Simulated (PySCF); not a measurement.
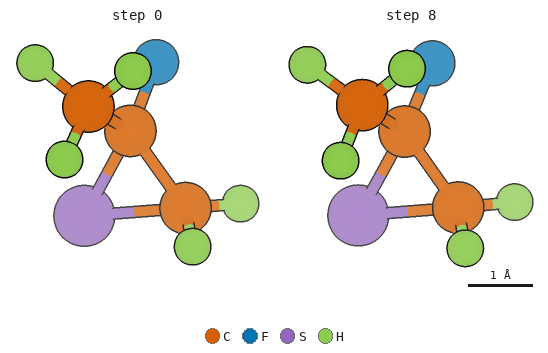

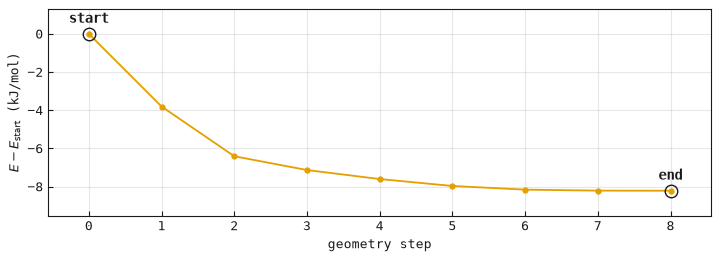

First and last geometry of a relaxation of C₃H₅FS, with the history of the run. The picture is a ball-and-stick view, seen from a free direction.

The start comes from GFN2-xTB. Its atoms were then displaced at random by about 0.01 Å.

Method: PySCF, PBE0-D3(BJ)/def2-SVP geometry optimisation, gas phase. 

### What do the curves and the structures tell?

It converged. The energy falls by 8.22 kJ/mol in 8 geometry steps. An H atom moves most after the best rigid fit: 0.047 Å. Largest moves by element: H 0.047 Å, F 0.042 Å, C 0.032 Å, S 0.026 Å. Near-neighbour distances that change, for instance: C–H 1.060 → 1.095 Å, C–C 1.505 → 1.473 Å, C–C 1.482 → 1.498 Å, C–H 1.113 → 1.099 Å. Bond angles that change, for instance: C–C–H 115.9° → 119.0°, S–C–H 117.4° → 115.4°. Cost: 28 s on 1 thread of Arm Neoverse V1, with other jobs on the host.
